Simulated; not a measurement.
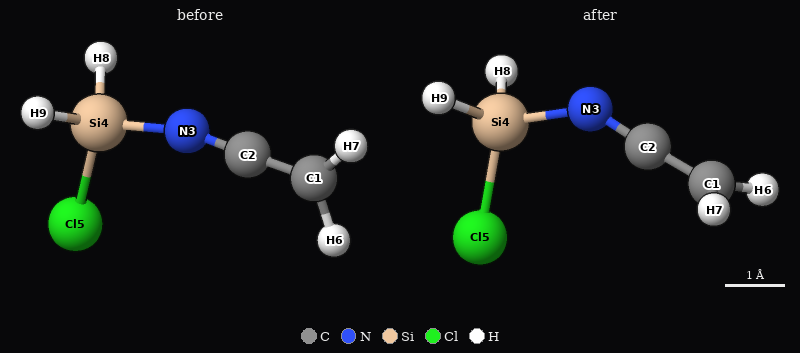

The structure of C$_{2}$H$_{4}$ClNSi (coarse preliminary run) before (left) and after (right) a relaxation, at one scale.

Style: ball-and-stick. Shown at a tilt.

The start comes from a force field.

Computed with RKS PBE-D4/def2-SVP. Set-up: force threshold 0.03 eV/Å; at most 200 steps.

What changed between the two?

Answer. The largest move after the best rigid fit is that of H7, 1.29 Å. By element the largest moves are H 1.29 Å, Cl 0.55 Å, N 0.38 Å, C 0.14 Å, Si 0.05 Å. Near-neighbour distances that change, for instance: Si4–H9 1.405 → 1.495 Å, N3–Si4 1.675 → 1.745 Å, C1–H6 1.159 → 1.099 Å, C1–H7 1.054 → 1.099 Å. Bond angles that change, for instance: C2–N3–Si4 164.4° → 140.5°, N3–Si4–H9 113.6° → 106.8°, C2–C1–H7 125.7° → 120.3°. Over 16 accepted moves (19 points after the start) the energy falls by 51.4 kJ/mol. Largest force component: 3.5 eV/Å at the start, 0.0066 eV/Å at the end. The line search rejected the trial steps at points 2, 13, 16 of the run, counted from 0. The run took 16 s on 4 threads of Intel Xeon Platinum 8488C, on a shared host.
